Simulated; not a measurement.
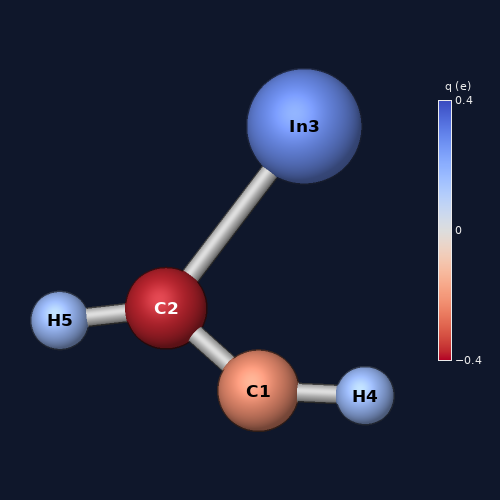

Atoms are coloured by their Mulliken charges. State: neutral, doublet. Computed geometry: PBE0-D4/def2-TZVP optimisation. No frequency run is at hand to confirm it as a minimum. Method: UKS PBE0-D4/def2-TZVP, core potentials on In.

Question: Which atom carries the highest charge (most positive or least negative)?

Answer: In3 (0.27 e).

Question: And the lowest?

Answer: C2 (−0.38 e).

Give the Mulliken charges atom by atom.

```csv
atom,value (e)
C1,−0.22
C2,−0.38
In3,0.27
H4,0.16
H5,0.16
```

Mulliken values depend strongly on the basis set and can even reverse the polarity of a bond.

Time and hardware: the PBE0-D4/def2-TZVP run behind this (5 atoms in its input) needed 30 s (wall time) on 2 threads of Arm Neoverse V2. The host was shared with other jobs. The program was a development build.
